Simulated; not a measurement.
**C$_{2}$H$_{5}$Ge: molecular dynamics (part 3 of 3)**

Continued. System: C$_{2}$H$_{5}$Ge, multiplicity 2, SMILES C=[CH][GeH2]. Method: UKS revPBE-d3bjatm/6-31G*. The geometry comes from this level: PBE0-D4/def2-TZVP.

## Trajectory as extended XYZ, continued
```
8
Properties=species:S:1:pos:R:3:forces:R:3 step=33 time_fs=33.0 energy=-58659.15124 temperature=611.6
C    -0.6045    1.1236   -0.6448   -2.1012  -1.0953   0.6852
C    -0.6205    0.1422    0.3125   -0.2413   0.4739  -0.5024
Ge    1.0178   -0.9615    0.7449   -1.5982   0.5910   0.4739
H    -1.5286    1.5767   -1.1089    0.5435  -0.2607   0.8259
H     0.2600    1.3557   -1.1788    1.9374   0.5770  -0.8994
H    -1.6260   -0.0767    0.7520    0.7209  -0.1776  -0.0265
H     2.1987   -0.2443    0.0489    0.2451  -0.2649  -0.3906
H     0.5249   -2.4367    0.4537    0.4938   0.1565  -0.1661
8
Properties=species:S:1:pos:R:3:forces:R:3 step=34 time_fs=34.0 energy=-58659.06848 temperature=522.1
C    -0.6069    1.1192   -0.6492   -3.2572  -1.0404   1.2851
C    -0.6185    0.1489    0.3109   -0.9281  -0.0534   0.0113
Ge    1.0174   -0.9623    0.7449   -1.3661   1.2321   0.5259
H    -1.5184    1.6164   -1.1020    0.5916  -0.4352   0.8402
H     0.2485    1.3393   -1.1463    3.1147   0.8998  -1.6349
H    -1.6352   -0.1021    0.7781    1.3221   0.1115  -0.3924
H     2.2056   -0.2495    0.0585    0.2475  -0.2540  -0.3627
H     0.5621   -2.4010    0.4551    0.2754  -0.4604  -0.2725
8
Properties=species:S:1:pos:R:3:forces:R:3 step=35 time_fs=35.0 energy=-58659.07592 temperature=530.2
C    -0.6119    1.1139   -0.6526   -2.6316  -0.6232   1.0068
C    -0.6171    0.1556    0.3093   -1.2394  -0.5812   0.4337
Ge    1.0168   -0.9629    0.7449   -1.0916   1.9519   0.5749
H    -1.5024    1.6520   -1.0870    0.4623  -0.4956   0.7350
H     0.2667    1.3315   -1.1294    2.6787   0.8051  -1.4276
H    -1.6317   -0.1264    0.8005    1.5574   0.3374  -0.6114
H     2.2150   -0.2573    0.0647    0.2182  -0.2473  -0.3162
H     0.6020   -2.3696    0.4538    0.0461  -1.1472  -0.3951
8
Properties=species:S:1:pos:R:3:forces:R:3 step=36 time_fs=36.0 energy=-58659.14703 temperature=613.7
C    -0.6190    1.1081   -0.6552   -0.6179  -0.0194   0.2027
C    -0.6168    0.1618    0.3080   -1.1938  -1.0487   0.7176
Ge    1.0160   -0.9633    0.7449   -0.8382   2.5667   0.5987
H    -1.4821    1.6830   -1.0649    0.1753  -0.4245   0.5322
H     0.3107    1.3313   -1.1261    0.9957   0.4158  -0.6190
H    -1.6133   -0.1476    0.8171    1.4503   0.4772  -0.6702
H     2.2264   -0.2674    0.0678    0.1644  -0.2402  -0.2594
H     0.6424   -2.3491    0.4487   -0.1357  -1.7269  -0.5025
8
Properties=species:S:1:pos:R:3:forces:R:3 step=37 time_fs=37.0 energy=-58659.16682 temperature=643.1
C    -0.6267    1.1023   -0.6577    1.4629   0.4342  -0.4328
C    -0.6174    0.1672    0.3074   -0.8093  -1.3778   0.7966
Ge    1.0152   -0.9633    0.7451   -0.6640   2.8432   0.5598
H    -1.4599    1.7099   -1.0377   -0.2005  -0.2408   0.2775
H     0.3642    1.3352   -1.1288   -0.6875   0.0377   0.0997
H    -1.5809   -0.1642    0.8273    1.0184   0.5073  -0.5536
H     2.2395   -0.2798    0.0685    0.0964  -0.2292  -0.2002
H     0.6816   -2.3452    0.4388   -0.2163  -1.9744  -0.5471
8
Properties=species:S:1:pos:R:3:forces:R:3 step=38 time_fs=38.0 energy=-58659.13335 temperature=606.2
C    -0.6331    1.0968   -0.6604    2.9133   0.6605  -0.7026
C    -0.6186    0.1714    0.3073   -0.1098  -1.5038   0.6183
Ge    1.0142   -0.9629    0.7453   -0.5778   2.6492   0.4328
H    -1.4397    1.7345   -1.0078   -0.5458  -0.0246   0.0420
H     0.4113    1.3394   -1.1305   -1.7891  -0.2041   0.4916
H    -1.5387   -0.1760    0.8322    0.2761   0.4010  -0.2425
H     2.2535   -0.2944    0.0672    0.0245  -0.2125  -0.1447
H     0.7187   -2.3601    0.4236   -0.1913  -1.7658  -0.4949
8
Properties=species:S:1:pos:R:3:forces:R:3 step=39 time_fs=39.0 energy=-58659.08820 temperature=552.4
C    -0.6373    1.0918   -0.6638    3.6208   0.7978  -0.7319
C    -0.6200    0.1745    0.3078    0.8000  -1.4209   0.2032
Ge    1.0132   -0.9622    0.7456   -0.5342   2.0624   0.2307
H    -1.4247    1.7590   -0.9774   -0.7238   0.0946  -0.1050
H     0.4413    1.3417   -1.1275   -2.3268  -0.3234   0.6167
H    -1.4938   -0.1839    0.8348   -0.6807   0.1638   0.2359
H     2.2677   -0.3111    0.0645   -0.0436  -0.1889  -0.0960
H     0.7541   -2.3921    0.4037   -0.1117  -1.1853  -0.3536
8
Properties=species:S:1:pos:R:3:forces:R:3 step=40 time_fs=40.0 energy=-58659.06101 temperature=521.8
C    -0.6385    1.0875   -0.6677    3.6356   0.9880  -0.6370
C    -0.6207    0.1765    0.3084    1.6217  -1.2429  -0.2733
Ge    1.0121   -0.9612    0.7460   -0.4790   1.2999  -0.0023
H    -1.4166    1.7844   -0.9480   -0.6617   0.0159  -0.1418
H     0.4491    1.3409   -1.1186   -2.4206  -0.3516   0.5570
H    -1.4554   -0.1904    0.8396   -1.5535  -0.0981   0.7181
H     2.2816   -0.3297    0.0609   -0.1027  -0.1582  -0.0547
H     0.7885   -2.4354    0.3803   -0.0398  -0.4530  -0.1660
8
Properties=species:S:1:pos:R:3:forces:R:3 step=41 time_fs=41.0 energy=-58659.07822 temperature=545.1
C    -0.6369    1.0840   -0.6722    3.0203   1.2318  -0.4118
C    -0.6201    0.1774    0.3088    1.9232  -1.1896  -0.5010
Ge    1.0109   -0.9600    0.7463   -0.3884   0.5617  -0.2222
H    -1.4148    1.8100   -0.9199   -0.4091  -0.2477  -0.1091
H     0.4337    1.3367   -1.1043   -2.0836  -0.2905   0.3329
H    -1.4317   -0.1977    0.8513   -1.9032  -0.1775   0.9086
H     2.2945   -0.3498    0.0568   -0.1499  -0.1203  -0.0200
H     0.8226   -2.4831    0.3553   -0.0094   0.2322   0.0226
8
Properties=species:S:1:pos:R:3:forces:R:3 step=42 time_fs=42.0 energy=-58659.12193 temperature=595.6
C    -0.6327    1.0814   -0.6770    1.7808   1.3813   0.0459
C    -0.6180    0.1774    0.3088    1.5302  -1.3799  -0.3084
Ge    1.0097   -0.9588    0.7466   -0.2688  -0.0483  -0.4034
H    -1.4169    1.8333   -0.8927   -0.0940  -0.5823  -0.0699
H     0.3983    1.3297   -1.0868   -1.1960  -0.1069  -0.0944
H    -1.4263   -0.2068    0.8718   -1.5450   0.0419   0.6368
H     2.3060   -0.3711    0.0525   -0.1843  -0.0753   0.0086
H     0.8567   -2.5288    0.3305   -0.0230   0.7695   0.1849
8
Properties=species:S:1:pos:R:3:forces:R:3 step=43 time_fs=43.0 energy=-58659.10063 temperature=564.7
C    -0.6272    1.0800   -0.6818   -0.0923   1.2556   0.8357
C    -0.6146    0.1763    0.3085    0.7434  -1.6779   0.1286
Ge    1.0085   -0.9575    0.7468   -0.1384  -0.5076  -0.5375
H    -1.4199    1.8511   -0.8662    0.1647  -0.8597  -0.0651
H     0.3514    1.3217   -1.0702    0.3656   0.2389  -0.7694
H    -1.4356   -0.2155    0.8984   -0.7674   0.4341   0.0644
H     2.3158   -0.3931    0.0482   -0.2066  -0.0226   0.0312
H     0.8906   -2.5671    0.3074   -0.0689   1.1391   0.3121
8
Properties=species:S:1:pos:R:3:forces:R:3 step=44 time_fs=44.0 energy=-58658.96364 temperature=401.2
C    -0.6217    1.0795   -0.6859   -2.1993   0.8321   1.8487
C    -0.6106    0.1738    0.3084   -0.0120  -1.8677   0.5096
Ge    1.0072   -0.9563    0.7470   -0.0133  -0.8340  -0.6262
H    -1.4214    1.8606   -0.8403    0.2955  -0.9946  -0.1032
H     0.3079    1.3159   -1.0609    2.2696   0.6786  -1.5691
H    -1.4523   -0.2200    0.9257    0.0115   0.7872  -0.5126
H     2.3236   -0.4154    0.0443   -0.2184   0.0381   0.0473
H     0.9239   -2.5946    0.2872   -0.1336   1.3603   0.4056
8
Properties=species:S:1:pos:R:3:forces:R:3 step=45 time_fs=45.0 energy=-58658.84599 temperature=266.0
C    -0.6180    1.0797   -0.6886   -3.2498   0.3991   2.5587
C    -0.6066    0.1699    0.3087   -0.5154  -1.8542   0.6801
Ge    1.0059   -0.9552    0.7471    0.0973  -1.0546  -0.6758
H    -1.4200    1.8607   -0.8152    0.2624  -0.9461  -0.1732
H     0.2860    1.3167   -1.0666    3.2668   0.9007  -2.0021
H    -1.4690   -0.2171    0.9481    0.5661   0.9874  -0.9146
H     2.3293   -0.4374    0.0408   -0.2206   0.1067   0.0565
H     0.9561   -2.6092    0.2709   -0.2069   1.4610   0.4705
8
Properties=species:S:1:pos:R:3:forces:R:3 step=46 time_fs=46.0 energy=-58658.90271 temperature=329.9
C    -0.6168    1.0803   -0.6892   -2.2422   0.2464   2.4663
C    -0.6031    0.1644    0.3095   -0.7309  -1.6483   0.6244
Ge    1.0046   -0.9543    0.7471    0.1907  -1.1874  -0.6929
H    -1.4161    1.8516   -0.7918    0.0584  -0.7071  -0.2591
H     0.2954    1.3260   -1.0916    2.3754   0.6326  -1.6166
H    -1.4802   -0.2046    0.9619    0.8449   1.0192  -1.0921
H     2.3329   -0.4585    0.0378   -0.2137   0.1822   0.0592
H     0.9863   -2.6097    0.2590   -0.2825   1.4624   0.5107
8
Properties=species:S:1:pos:R:3:forces:R:3 step=47 time_fs=47.0 energy=-58659.02886 temperature=482.7
C    -0.6175    1.0810   -0.6878   -0.0994   0.2030   1.8421
C    -0.6001    0.1576    0.3108   -0.6769  -1.2807   0.3540
Ge    1.0034   -0.9535    0.7470    0.2680  -1.2330  -0.6799
H    -1.4116    1.8358   -0.7708   -0.2751  -0.3180  -0.3467
H     0.3275    1.3415   -1.1321    0.4877   0.0928  -0.7072
H    -1.4834   -0.1824    0.9651    0.8505   0.9035  -1.0450
H     2.3345   -0.4778    0.0354   -0.1978   0.2622   0.0568
H     1.0139   -2.5963    0.2520   -0.3571   1.3702   0.5260
8
Properties=species:S:1:pos:R:3:forces:R:3 step=48 time_fs=48.0 energy=-58659.08194 temperature=555.9
C    -0.6183    1.0819   -0.6849    1.7830   0.0356   1.2270
C    -0.5976    0.1497    0.3124   -0.3624  -0.7842  -0.1231
Ge    1.0021   -0.9529    0.7468    0.3294  -1.1750  -0.6324
H    -1.4098    1.8169   -0.7531   -0.6292   0.1074  -0.4202
H     0.3645    1.3579   -1.1794   -1.1016  -0.3678   0.1636
H    -1.4784   -0.1514    0.9584    0.5808   0.6674  -0.7761
H     2.3342   -0.4947    0.0335   -0.1725   0.3444   0.0505
H     1.0381   -2.5696    0.2501   -0.4275   1.1721   0.5108
8
Properties=species:S:1:pos:R:3:forces:R:3 step=49 time_fs=49.0 energy=-58659.06800 temperature=545.9
C    -0.6176    1.0829   -0.6810    2.8646  -0.1709   0.8081
C    -0.5954    0.1412    0.3139    0.1931  -0.2176  -0.7682
Ge    1.0010   -0.9524    0.7466    0.3713  -0.9854  -0.5402
H    -1.4139    1.7990   -0.7394   -0.8356   0.3938  -0.4621
H     0.3909    1.3708   -1.2253   -2.0165  -0.6415   0.7704
H    -1.4679   -0.1140    0.9442    0.0499   0.3527  -0.3037
H     2.3322   -0.5083    0.0321   -0.1386   0.4261   0.0407
H     1.0583   -2.5317    0.2530   -0.4883   0.8429   0.4551
8
Properties=species:S:1:pos:R:3:forces:R:3 step=50 time_fs=50.0 energy=-58659.04558 temperature=522.8
C    -0.6146    1.0837   -0.6765    3.1198  -0.2232   0.5390
C    -0.5931    0.1325    0.3148    0.8670   0.3197  -1.4557
Ge    0.9998   -0.9521    0.7462    0.3897  -0.6344  -0.3918
H    -1.4261    1.7848   -0.7301   -0.7500   0.4059  -0.4613
H     0.3981    1.3776   -1.2639   -2.3748  -0.7619   1.1204
H    -1.4568   -0.0731    0.9271   -0.6210   0.0351   0.2734
H     2.3289   -0.5178    0.0311   -0.0987   0.5032   0.0282
H     1.0738   -2.4856    0.2603   -0.5321   0.3557   0.3477
```

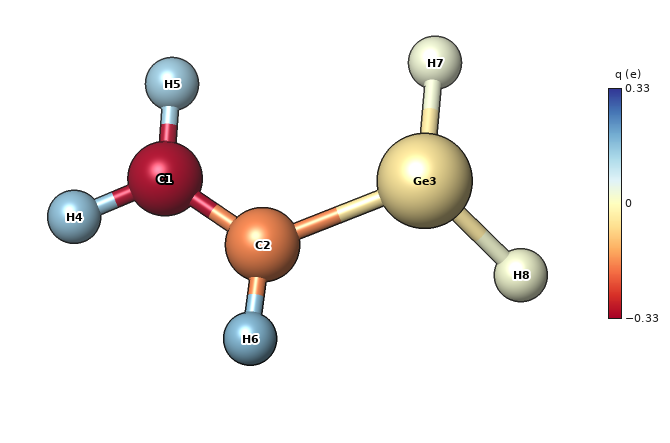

**Figure 1.** Mulliken charges, as the colour of each atom (ball-and-stick view, seen at a tilt; atoms are numbered from 1 in the order of the input). By element: C −0.32 to −0.17, Ge −0.05 and H +0.02 to +0.17 e.

The run was set up as follows.

## Input file
```yaml
crystal:
  periodic: [false, false, false]
  atoms:
    - {symbol: C, position_ang: [-0.562366, 1.104140, -0.571678]}
    - {symbol: C, position_ang: [-0.575458, 0.045870, 0.240681]}
    - {symbol: Ge, position_ang: [0.997796, -0.936213, 0.736775]}
    - {symbol: H, position_ang: [-1.466856, 1.660754, -0.800157]}
    - {symbol: H, position_ang: [0.348949, 1.453166, -1.048769]}
    - {symbol: H, position_ang: [-1.514543, -0.250786, 0.702391]}
    - {symbol: H, position_ang: [2.146158, -0.697594, -0.264046]}
    - {symbol: H, position_ang: [0.718420, -2.436535, 0.948904]}
basis:
  gaussian: {orbitals: "6-31G*"}
magnetization: {spin_polarized: true, initial_magnetization: 1}
hamiltonian: {xc: {name: revPBE}, dispersion: d3bjatm}
md: {timestep: 1 fs, n_steps: 50, ensemble: nvt_nose_hoover, temperature: 1000, initial_velocities: maxwell_boltzmann, seed: 415}
```

Launch command:
```bash
dft run in.yaml --threads 4 --pin off --events-out ev --progress --plain --max-ram 10444MiB
```

## Results in brief

| quantity | value |
| --- | --- |
| outcome | finished |
| mean temperature over the second half | 484 K |
| trajectory | 50 steps, 50 fs |
| ensemble | nvt_nose_hoover |
| temperature in the input | 1000 K |
| time step | 1 fs |
| potential energy (last step) | −58659.0456 eV |
| mean-field energy (last step) | −58658.6942 eV |
| dispersion energy (last step) | −0.3514 eV |
| ⟨S²⟩ (last step) | 0.753 |
| SCF solution under orbital rotations (last step) | stable |
| largest force (length of the vector) (last step) | 3.174 eV/Å |
| dipole moment (last step) | 1.20 D |
| hardware | 4 threads of Intel Xeon, 163 GiB of memory available, shared host |
| wall time | 35 s (CPU time 2.1 min) |
| peak memory | 0.35 GiB |

## Remarks

So short a trajectory is not equilibrated. The mean temperature stays far from the 1000 K of the thermostat over the second half: the run isn't equilibrated.
